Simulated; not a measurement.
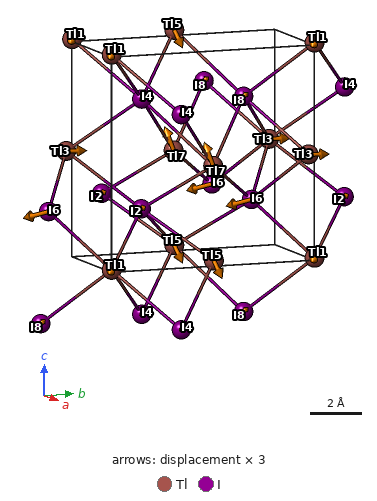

A relaxation of crystalline TlI (built on the CsCl type) (coarse preliminary run). The starting structure is drawn; orange arrows show the displacements (the part carried along by the change of the cell is left out), magnified 3 times.

Style: ball-and-stick. Shown: the cell of the calculation, reduced to other axes, slightly off an axis. Lengths and directions refer to the drawn axes.

Case: atoms moved at random (sigma 0.15 Å), then relaxed.

Theory: DFT PBE, scalar-relativistic, plane waves, PAW.

Input
```yaml
crystal:
  lattice:
    - [8.5689803526, 0.0, 0.0]
    - [0.0, 8.5689803526, 0.0]
    - [0.0, 0.0, 4.2844901763]
  atoms:
    - { symbol: Tl, position: [0.0104626098, 0.0070691946, -0.0490487591] }
    - { symbol: I, position: [0.2387109316, 0.2475597064, 0.5277302017] }
    - { symbol: Tl, position: [-0.0416754125, 0.4988789112, 0.0682708303] }
    - { symbol: I, position: [0.2504567677, 0.7534412081, 0.4810094045] }
    - { symbol: Tl, position: [0.4966571456, 0.0290491241, 0.0413465213] }
    - { symbol: I, position: [0.7758326831, 0.2630567975, 0.5596638363] }
    - { symbol: Tl, position: [0.50601742, 0.4644217444, -0.0251867087] }
    - { symbol: I, position: [0.7387212871, 0.7437846954, 0.5511503991] }
basis:
  ecutwfc: 420
  ecutrho_ratio: 4
kpoints:
  mp_grid: { grid: [3, 3, 6] }
hamiltonian:
  xc: pbe
scf:
  occupations: { method: gaussian, width: 0.05 }
output:
  forces: true
  stress: true
  eigenvalues: true
relax:
  f_tol: 0.02
  max_steps: 80
  cell: { stress_tol: 0.2 }
```

Command:
```bash
dft run input.yaml --threads 2 --pin off --max-ram 2662MiB --backend cpu --events-out ev --progress --plain --runs-dir out
```

**What happened in the run?**

The energy falls by 35.2 meV per atom in 6 accepted moves (7 points after the start). The largest force component goes from 0.43 to 0.02 eV/Å. The pressure goes from 0.64 to 0.07 GPa. The SCF was repeated once at an unchanged geometry on a basis and grid sized afresh for the cell, which shifted the energy by 0.1 meV per atom at most. The largest move relative to the cell is that of I6, 0.40 Å roughly along [−3 −2 −1]. Largest moves by element: I 0.40 Å, Tl 0.35 Å. The volume changes by +1.0 %, with a 4.284 → 4.317 Å (+0.8 %), b 8.569 → 8.572 Å (0.0 %), c 8.569 → 8.593 Å (+0.3 %), α 90.0° → 88.3°, β 90.0° → 90.2°. Among the contacts that change: Tl3–I6 3.358 → 3.940 Å, Tl5–I6 3.831 → 3.515 Å, I4–Tl7 3.925 → 3.636 Å, I4–Tl7 (another image) 3.954 → 3.672 Å. The space group stays P1 (No. 1). The run took 5.1 min on 2 threads of Arm Neoverse V2, on a shared host, peak memory 0.83 GiB.
